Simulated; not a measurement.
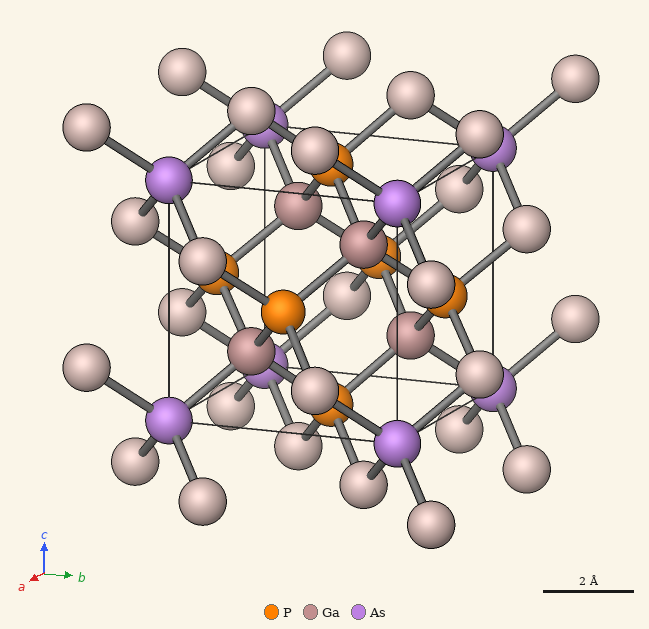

A ball-and-stick rendering, viewed slightly off an axis. Lines trace the edges of the conventional unit cell. Periodic images bonded to atoms of the box are shown as well, in fainter colours.

Ga$_{4}$AsP$_{3}$, space group P-43m (No. 215), a = 5.504 Å, b = 5.504 Å, c = 5.504 Å, α = 90.00°, β = 90.00°, γ = 90.00°. Starting structure: a structure type filled with these elements by a generator (whether the compound takes this form wasn't checked). Earlier steps of the study, as a rule a relaxation of our own, may have changed the cell and positions, so they can lie some per cent off the listed ones. It was run through an electronic-structure code as a DFT input.

This one geometry was computed with an electronic-structure code (DFT, plane waves, PAW) at five levels of theory: HSE06, r2SCAN, PBE with spin-orbit coupling, PBE0 and PBE. It was relaxed beforehand with r2SCAN.

Which level gives the highest pressure at this volume, and what does that say about its equilibrium volume?

Answer. Highest: PBE with spin-orbit coupling (2.5 GPa) and PBE (2.6 GPa), which points to the largest equilibrium volume. Lowest, with the smallest volume: r2SCAN (0.0 GPa) and PBE0 (0.4 GPa). Levels within 0.5 GPa of each other can't be told apart.

How does the band gap change with the level of theory?

Answer. PBE with spin-orbit coupling: a gap of 1.25 eV, direct; PBE: a gap of 1.30 eV, direct; r2SCAN: a gap of 1.58 eV, direct; HSE06: a gap of 1.94 eV, direct; PBE0: a gap of 2.59 eV, direct.

Collect the results in a table.

Answer.
| level | cutoff (eV) | k-mesh of the run's cell | gap (eV) | pressure (GPa) |
| --- | --- | --- | --- | --- |
| HSE06 | 420 | 4×4×4 | 1.94 | 0.6 |
| r2SCAN | 500 | 6×6×6 | 1.58 | 0.0 |
| PBE with spin-orbit coupling | 420 | 6×6×6 | 1.25 | 2.5 |
| PBE0 | 420 | 4×4×4 | 2.59 | 0.4 |
| PBE | 420 | 6×6×6 | 1.30 | 2.6 |

Gaps are taken on the k-mesh, the band path or extra points of each run.

Run times: 5 timed runs behind this (inputs of 8 atoms) took 13 s to 2 min of wall time each (median 45 s), on 4 threads of Arm Neoverse V1. Among them: r2SCAN single point, 13 s; PBE band structure, 13 s; HSE06 single point, 1.9 min; PBE0 single point, 2 min. Launch command: `dft run input.yaml --threads 4 --pin off --max-ram 6451MiB --backend cpu --events-out ev --progress --plain --runs-dir out`. The times give a sense of scale, and aren't a controlled comparison. The hosts were shared with other jobs. The program was a development build.
